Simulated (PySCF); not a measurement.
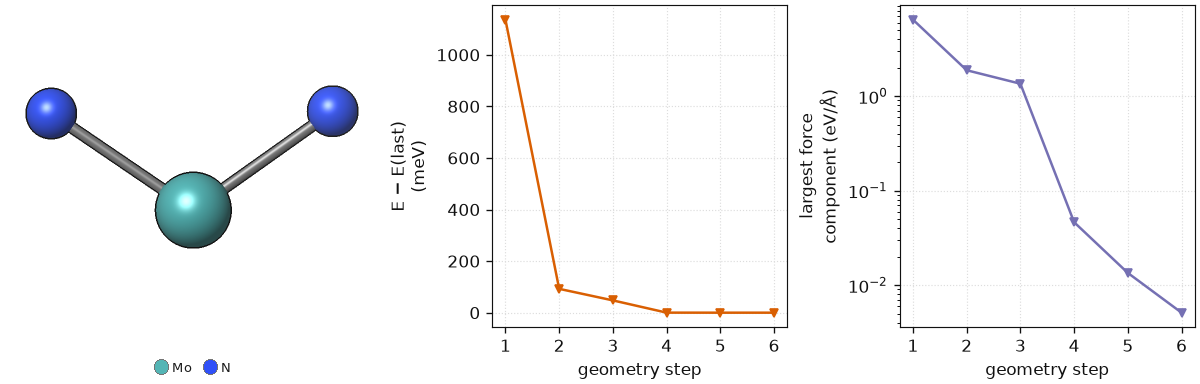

Beside the plot: the molecule at the start.

History of a geometry optimisation. The start has point group C2v, which is kept. A held symmetry can leave a saddle point.

MoN2 molecule; RKS-based PBE0, Mo def2-TZVP with ECP28, N def2-TZVP; non-relativistic Hamiltonian with scalar-relativistic core potentials; density fitting in PySCF 2.14.0.

Q: How did the optimisation end?

A: The optimisation met its thresholds at geometry 6, counting the start as the first. The energy fell by about 1100 meV from the first step to the last. The largest force component goes from about 6.4 eV/Å at the start to 5 × 10⁻³ eV/Å at the end.

Time and hardware: the PySCF run behind this (3 atoms in its input) took 6.2 s on 4 threads (processor not recorded).
